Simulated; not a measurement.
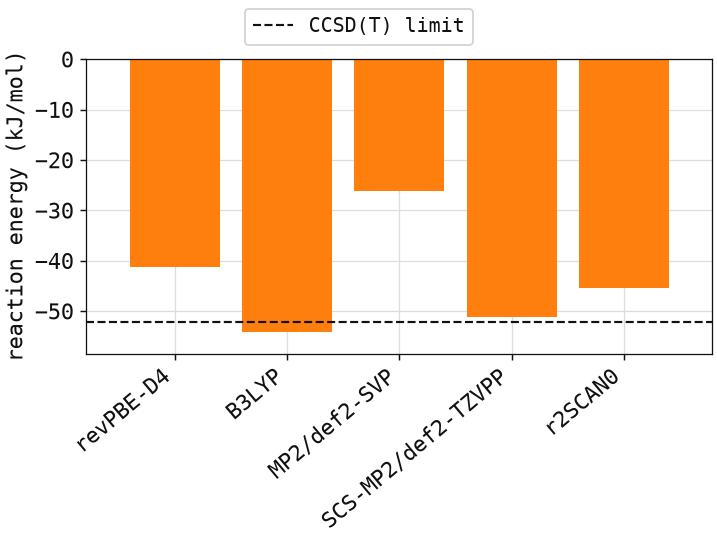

Electronic reaction energy of C₃H₆F₂O (CC(O)(F)CF) + H₂ ([H][H]) → C₃H₆F₂ (CC(F)CF) + H₂O (O) (SMILES in brackets) at several levels (functionals in def2-TZVPP unless a basis is named), isolated molecules at PBE0-D4 triple-zeta geometries, minima by their frequencies, no zero-point or thermal terms. The line is frozen-core CCSD(T) at the basis limit (MP2 extrapolated from triple and quadruple zeta, plus CCSD(T) less MP2 in a smaller set). No dispersion term is added to B3LYP and r2SCAN0. The distance of MP2/def2-SVP and SCS-MP2/def2-TZVPP to the limit includes basis error. The limit lies 4.2 kJ/mol from CCSD(T)/def2-TZVPP, so the line itself is uncertain by a part of that.

What range do the values span, the line included?

Answer. From −54.1 kJ/mol (B3LYP) to −26.2 kJ/mol (MP2/def2-SVP).

Give the values.

Answer.
```
             level  kJ/mol  less CCSD(T) limit
         revPBE-D4   −41.1                11.0
             B3LYP   −54.1                −1.9
      MP2/def2-SVP   −26.2                25.9
SCS-MP2/def2-TZVPP   −51.1                 1.1
           r2SCAN0   −45.3                 6.8
     CCSD(T) limit   −52.1                 0.0
```

Known limits of this run: one conformer of each flexible molecule.
